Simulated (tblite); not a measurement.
## Relaxed scan of C8H12O

- system: C8H12O
- method: GFN2-xTB relaxed scan under a harmonic restraint, gas phase (tblite 0.8.0)

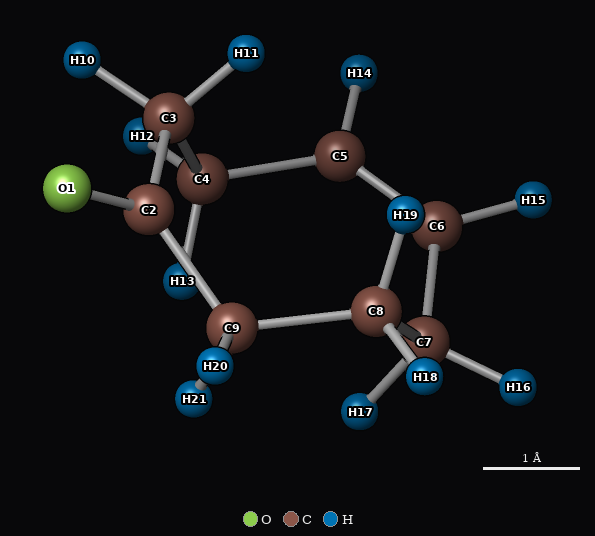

Fig. 1: The input geometry (ball-and-stick view, seen at a tilt; atoms are numbered from 1 in the order of the input).

Input file:
```
{"job": {"xc": "GFN2-xTB", "basis": "xTB", "coordinate": [["t", [8, 1, 2, 3], 1.0]], "kind": "drive"}, "charge": 0, "multiplicity": 1}
O      0.370048    -3.035987     0.667420
C      0.257131    -1.852586     0.452785
C      1.346953    -1.103035    -0.277819
C      1.632609     0.332095     0.205890
C      1.128851     1.338854    -0.781208
C     -0.123066     1.763082    -0.850881
C     -1.228759     1.340006     0.069961
C     -1.632304    -0.140098    -0.081813
C     -0.978132    -1.108114     0.913759
H      2.246204    -1.719554    -0.218264
H      1.052529    -1.075726    -1.331508
H      2.709623     0.454844     0.324667
H      1.173040     0.494982     1.180989
H      1.849769     1.689013    -1.507350
H     -0.398349     2.461747    -1.629025
H     -2.102662     1.958638    -0.138993
H     -0.940405     1.529518     1.107292
H     -2.711067    -0.205545     0.071762
H     -1.435433    -0.467798    -1.103747
H     -1.698652    -1.878881     1.198253
H     -0.713924    -0.575004     1.831360
```

The first line tells a small driver script what to run in tblite; the rest is the geometry in Å.

Command:
```bash
OMP_NUM_THREADS=1 python <driver script> task.json out
```

The program's output:
```
point  coordinate     E/eV
  0     23.200     -742.30322
  1      8.900     -742.32106
  2     -5.500     -742.35775
  3    -19.700     -742.41048
  4    -33.700     -742.46467
  5    -47.700     -742.51329
  6    -61.500     -742.53356
```

Key numbers:

```csv
quantity,value
outcome,converged
hardware,"1 CPU thread, shared host"
wall time,1.6 s
peak memory,0.18 GiB
```

Hardware: one thread of Intel Xeon 6975P-C. The machine was shared with other jobs.
